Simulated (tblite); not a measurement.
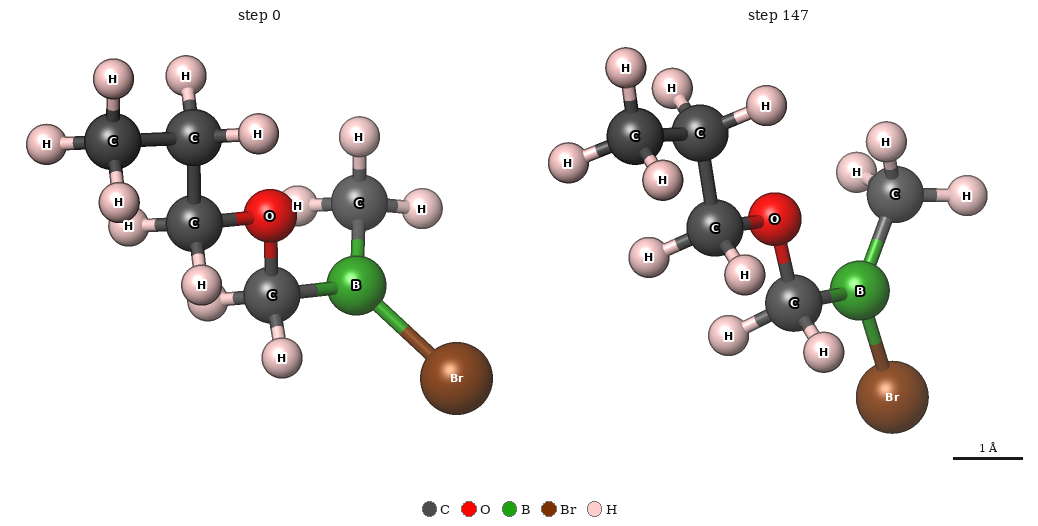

The structure of C$_{5}$H$_{12}$BBrO before (left) and after (right) a relaxation, at one scale.

A ball-and-stick model, seen from a free direction.

Theory: tblite, GFN2-xTB geometry optimisation, gas phase. 

Q: Describe what moved and what it gained.

A: The largest move after the best rigid fit is that of the Br atom, 1.72 Å. Largest moves by element: Br 1.72 Å, H 0.78 Å, C 0.44 Å, B 0.33 Å, O 0.27 Å. Near-neighbour distances that change, for instance: B–Br 1.991 → 1.877 Å, C–H 1.119 → 1.093 Å, B–C 1.589 → 1.567 Å, C–C 1.542 → 1.522 Å. Among the angles between lasting bonds that change: H–C–H 110.2° → 104.5°, C–O–C 108.5° → 113.7°, O–C–B 108.2° → 112.5°. Among other motions, groups turn about B–C by about 60°, B–C by about 45°. Over 147 geometry steps the energy falls by 40.1 kJ/mol.

Timing: the GFN2-xTB geometry optimisation behind this (20 atoms in its input) took 1.9 s on one thread of Arm Neoverse N1, with a peak memory of 0.18 GiB. The host was shared, so the time is rough.
